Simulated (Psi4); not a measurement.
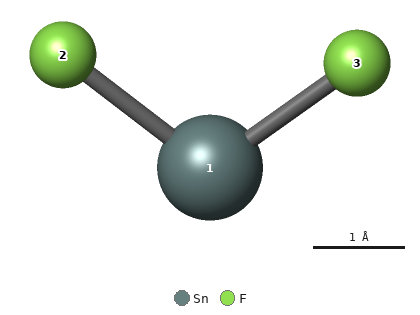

The input geometry (ball-and-stick view, seen at a tilt; atoms are numbered from 1 in the order of the input). Sticks mark near contacts.

**Molecular dynamics of SnF₂ (part 1 of 2)**

- system: SnF₂, SMILES [F][Sn][F]
- method: TPSS/3-21G, RKS (Psi4 1.11)

The geometry comes from this level: GFN2-xTB.

### Input (run_ase.py)
```python
import numpy as np
from ase.calculators.psi4 import Psi4
from ase.io import read
from ase import units
from ase.md.velocitydistribution import MaxwellBoltzmannDistribution, Stationary
from ase.md.verlet import VelocityVerlet

a = read('f2sn.xyz')
calc = Psi4(atoms=a, method='tpss', basis='3-21G', memory='1600MB', num_threads=1, charge=0, multiplicity=1, label='psi4-calc')
calc.psi4.set_options({'scf_type': 'pk'})
a.calc = calc

MaxwellBoltzmannDistribution(a, temperature_K=600.0, rng=np.random.default_rng(220))
Stationary(a)
dyn = VelocityVerlet(a, 0.5 * units.fs)
def show():
    ep, ek = a.get_potential_energy(), a.get_kinetic_energy()
    print(f'step {dyn.nsteps:3d}  Epot {ep:14.6f}  Ekin {ek:9.6f}  Etot {ep + ek:14.6f} eV  T {a.get_temperature():7.1f} K')
dyn.attach(show)
dyn.run(25)
```

### File f2sn.xyz
```
3
F2Sn
Sn     0.005290    -0.007560    -0.865150
F      1.618310    -0.021230     0.443060
F     -1.623610     0.028790     0.422090
```

Machine: 1 thread of AMD EPYC (Zen 3), 64 GiB of memory available, shared host.

Launch command:
```bash
python run_ase.py
```

### The program's output
```
gradient() will perform analytic gradient computation.

   => Loading Basis Set <=

    Name: 3-21G
    Role: ORBITAL
    Keyword: BASIS

         ---------------------------------------------------------
                                   SCF
                              RKS Reference
                        1 Threads,   1525 MiB Core
         ---------------------------------------------------------

  ==> Geometry <==

    Molecular point group: c1
    Full point group: C1

    Geometry (in Angstrom), charge = 0, multiplicity = 1:

       Center              X                  Y                   Z               Mass
    ------------   -----------------  -----------------  -----------------  -----------------
         SN          -0.004617392699    -0.028419165691    -0.280586324024   119.902201630000
         F            1.522388713335     0.090320978235     0.978945755788    18.998403162730
         F           -1.493247551011     0.089037281810     0.791882966480    18.998403162730

  Running in c1 symmetry.

  Rotational constants: A =      0.43003  B =      0.19341  C =      0.13341 [cm^-1]
  Rotational constants: A =  12892.02209  B =   5798.38738  C =   3999.53454 [MHz]
  Nuclear repulsion =  263.797742642599019

  Charge       = 0
  Multiplicity = 1
  Electrons    = 68
  Nalpha       = 34
  Nbeta        = 34

  ==> Algorithm <==

  SCF Algorithm Type is PK.
  DIIS enabled.
  MOM disabled.
  Fractional occupation disabled.
  Guess Type is SAD.
  Energy threshold   = 1.00e-08
  Density threshold  = 1.00e-08
  Integral threshold = 1.00e-12

  ==> Primary Basis <==

  Basis Set: 3-21G
    Blend: 3-21G
    Number of shells: 23
    Number of basis functions: 51
    Number of Cartesian functions: 51
    Spherical Harmonics?: false
    Max angular momentum: 2

  ==> DFT Potential <==

   => LibXC <=

    Version 7.1.2

   => Composite Functional: TPSS <=

    TPSS Meta-GGA XC Functional

    Deriv               =              1
    GGA                 =           TRUE
    Meta                =           TRUE

    Exchange Hybrid     =          FALSE
    MP2 Hybrid          =          FALSE

   => Exchange Functionals <=

    1.0000   XC_MGGA_X_TPSS

   => Correlation Functionals <=

    1.0000   XC_MGGA_C_TPSS

   => LibXC Density Thresholds  <==

    XC_MGGA_C_TPSS:  1.00E-15
    XC_MGGA_X_TPSS:  1.00E-15

   => Molecular Quadrature <=

    Radial Scheme          =       TREUTLER
    Pruning Scheme         =           NONE
    Nuclear Scheme         =       TREUTLER

    Blocking Scheme        =         OCTREE
    BS radius alpha        =              1
    Pruning alpha          =              1
    Radial Points          =             75
    Spherical Points       =            302
    Total Points           =          64827
    Total Blocks           =            558
    Max Points             =            256
    Max Functions          =             49
    Weights Tolerance      =       1.00E-15

  ==> Integral Setup <==

  Using in-core PK algorithm.
   Calculation information:
      Number of atoms:                   3
      Number of AO shells:              23
      Number of primitives:             51
      Number of atomic orbitals:        51
      Number of basis functions:        51

      Integral cutoff                 1.00e-12
      Number of threads:                 1

  Performing in-core PK
  Using 1759602 doubles for integral storage.
  We computed 29693 shell quartets total.
  Whereas there are 38226 unique shell quartets.

  ==> DiskJK: Disk-Based J/K Matrices <==

    J tasked:                  Yes
    K tasked:                   No
    wK tasked:                  No
    Memory [MiB]:              987
    Schwarz Cutoff:          1E-12

  Cached 100.0% of DFT collocation blocks in 0.153 [GiB].

  Minimum eigenvalue in the overlap matrix is 1.2678814241E-03.
  Reciprocal condition number of the overlap matrix is 3.1833484048E-04.
    Using symmetric orthogonalization.

  ==> Pre-Iterations <==

  SCF Guess: Superposition of Atomic Densities via on-the-fly atomic UHF (no occupation information).

   -------------------------
    Irrep   Nso     Nmo
   -------------------------
     A         51      51
   -------------------------
    Total      51      51
   -------------------------

  ==> Iterations <==

                        Total Energy        Delta E     RMS |[F,P]|

   @RKS iter SAD: -6192.89695639516776   -6.19290e+03   0.00000e+00
   @RKS iter   1: -6197.41813955929410   -4.52118e+00   1.36527e-02 ADIIS/DIIS
   @RKS iter   2: -6197.39949217696540    1.86474e-02   1.37998e-02 ADIIS/DIIS
   @RKS iter   3: -6197.48270065282941   -8.32085e-02   9.31455e-03 ADIIS/DIIS
   @RKS iter   4: -6197.56716410398894   -8.44635e-02   2.24928e-03 ADIIS/DIIS
   @RKS iter   5: -6197.56792819399561   -7.64090e-04   1.84502e-03 ADIIS/DIIS
   @RKS iter   6: -6197.57136676622031   -3.43857e-03   2.93985e-04 ADIIS/DIIS
   @RKS iter   7: -6197.57147738312869   -1.10617e-04   3.29850e-05 DIIS
   @RKS iter   8: -6197.57147906460159   -1.68147e-06   4.15075e-06 DIIS
   @RKS iter   9: -6197.57147908463503   -2.00334e-08   7.95992e-08 DIIS
   @RKS iter  10: -6197.57147908463503    0.00000e+00   3.62758e-08 DIIS
   @RKS iter  11: -6197.57147908464503   -1.00044e-11   9.30731e-09 DIIS
  Energy and wave function converged.

  ==> Post-Iterations <==

   Electrons on quadrature grid:
      Ntotal   =   68.0000572723 ; deviation = 5.727e-05

    Orbital Energies [Eh]
    ---------------------

    Doubly Occupied:

       1A   -1023.008983     2A   -151.111443     3A   -140.776149
       4A   -140.775768     5A   -140.775295     6A    -29.203328
       7A    -24.857220     8A    -24.854440     9A    -24.853486
      10A    -24.244521    11A    -24.216334    12A    -17.537389
      13A    -17.536223    14A    -17.535585    15A    -17.535505
      16A    -17.533871    17A     -4.618264    18A     -3.190845
      19A     -3.182692    20A     -3.181043    21A     -1.098405
      22A     -1.053908    23A     -1.030750    24A     -1.028903
      25A     -1.023768    26A     -0.994705    27A     -0.966047
      28A     -0.417916    29A     -0.331876    30A     -0.321142
      31A     -0.311303    32A     -0.275556    33A     -0.274188
      34A     -0.228277

    Virtual:

      35A     -0.099461    36A     -0.002806    37A      0.004833
      38A      0.184235    39A      0.215448    40A      0.262937
      41A      0.289790    42A      1.776682    43A      1.796143
      44A      1.823124    45A      1.834685    46A      1.941128
      47A      1.982654    48A      2.597151    49A      3.063717
      50A      3.196524    51A    207.396960

    Final Occupation by Irrep:
              A
    DOCC [    34 ]
    NA   [    34 ]
    NB   [    34 ]

  @RKS Final Energy: -6197.57147908464503

   => Energetics <=

    Nuclear Repulsion Energy =            263.7977426425990188
    One-Electron Energy =               -9080.0212848130613565
    Two-Electron Energy =                2800.3743525328181931
    DFT Exchange-Correlation Energy =    -181.7222894470002927
    Empirical Dispersion Energy =           0.0000000000000000
    VV10 Nonlocal Energy =                  0.0000000000000000
    Total Energy =                      -6197.5714790846450342

Computation Completed

Properties will be evaluated at   0.000000,   0.000000,   0.000000 [a0]

Properties computed using the SCF density matrix

 Multipole Moments:

 ------------------------------------------------------------------------------------
     Multipole            Electronic (a.u.)      Nuclear  (a.u.)        Total (a.u.)
 ------------------------------------------------------------------------------------

 L = 1.  Multiply by 2.5417464519 to convert [e a0] to [Debye]
 Dipole X            :         -0.1872858            0.0593390           -0.1279468
 Dipole Y            :         -0.4283647            0.3652199           -0.0631447
 Dipole Z            :         -4.2361092            3.6058664           -0.6302428
 Magnitude           :                                                    0.6461917

 ------------------------------------------------------------------------------------

	total time  =          4 seconds =       0.07 minutes

         ------------------------------------------------------------
                                   SCF GRAD
         ------------------------------------------------------------

  ==> Geometry <==

    Molecular point group: c1
    Full point group: C1

    Geometry (in Angstrom), charge = 0, multiplicity = 1:

       Center              X                  Y                   Z               Mass
    ------------   -----------------  -----------------  -----------------  -----------------
         SN          -0.004617392699    -0.028419165691    -0.280586324024   119.902201630000
         F            1.522388713335     0.090320978235     0.978945755788    18.998403162730
         F           -1.493247551011     0.089037281810     0.791882966480    18.998403162730

  Nuclear repulsion =  263.797742642599019

  ==> Basis Set <==

  Basis Set: 3-21G
    Blend: 3-21G
    Number of shells: 23
    Number of basis functions: 51
    Number of Cartesian functions: 51
    Spherical Harmonics?: false
    Max angular momentum: 2

  ==> DirectJKGrad: Integral-Direct SCF Gradients <==

    Gradient:                    1
    J tasked:                  Yes
    K tasked:                   No
    wK tasked:                  No
    Integrals threads:           1
    Schwarz Cutoff:          1E-12

  ==> DFT Potential <==

   => LibXC <=

    Version 7.1.2

   => Composite Functional: TPSS <=

    TPSS Meta-GGA XC Functional

    Deriv               =              1
    GGA                 =           TRUE
    Meta                =           TRUE

    Exchange Hybrid     =          FALSE
    MP2 Hybrid          =          FALSE

   => Exchange Functionals <=

    1.0000   XC_MGGA_X_TPSS

   => Correlation Functionals <=

    1.0000   XC_MGGA_C_TPSS

   => LibXC Density Thresholds  <==

    XC_MGGA_C_TPSS:  1.00E-15
    XC_MGGA_X_TPSS:  1.00E-15

   => Molecular Quadrature <=

    Radial Scheme          =       TREUTLER
    Pruning Scheme         =           NONE
    Nuclear Scheme         =       TREUTLER

    Blocking Scheme        =         OCTREE
    BS radius alpha        =              1
    Pruning alpha          =              1
    Radial Points          =             75
    Spherical Points       =            302
    Total Points           =          64827
    Total Blocks           =            558
    Max Points             =            256
    Max Functions          =             49
    Weights Tolerance      =       1.00E-15

  -Total Gradient:
     Atom            X                  Y                   Z
    ------   -----------------  -----------------  -----------------
       1       -0.063667830079     0.004296299795     0.038695540693
       2        0.021451510062     0.000321149946     0.004408326922
       3        0.044145390741    -0.004678557928    -0.043595060713

	total time  =          1 seconds =       0.02 minutes
```

### Standard output
```
step   0  Epot -168644.325563  Ekin  0.376359  Etot -168643.949204 eV  T   970.5 K
step   1  Epot -168644.343779  Ekin  0.394521  Etot -168643.949259 eV  T  1017.4 K
step   2  Epot -168644.362691  Ekin  0.413361  Etot -168643.949330 eV  T  1066.0 K
step   3  Epot -168644.382122  Ekin  0.432714  Etot -168643.949408 eV  T  1115.9 K
step   4  Epot -168644.401880  Ekin  0.452397  Etot -168643.949483 eV  T  1166.6 K
step   5  Epot -168644.421759  Ekin  0.472215  Etot -168643.949544 eV  T  1217.7 K
step   6  Epot -168644.441539  Ekin  0.491957  Etot -168643.949582 eV  T  1268.6 K
step   7  Epot -168644.460991  Ekin  0.511401  Etot -168643.949589 eV  T  1318.8 K
step   8  Epot -168644.479874  Ekin  0.530315  Etot -168643.949559 eV  T  1367.6 K
step   9  Epot -168644.497941  Ekin  0.548454  Etot -168643.949487 eV  T  1414.3 K
step  10  Epot -168644.514942  Ekin  0.565569  Etot -168643.949372 eV  T  1458.5 K
step  11  Epot -168644.530622  Ekin  0.581408  Etot -168643.949214 eV  T  1499.3 K
```

Time and hardware: the Psi4 run behind this (3 atoms in its input) needed 2.7 min of wall time on one thread of AMD EPYC 7R43 (Zen 3). The machine was shared with other jobs, which can slow a run.
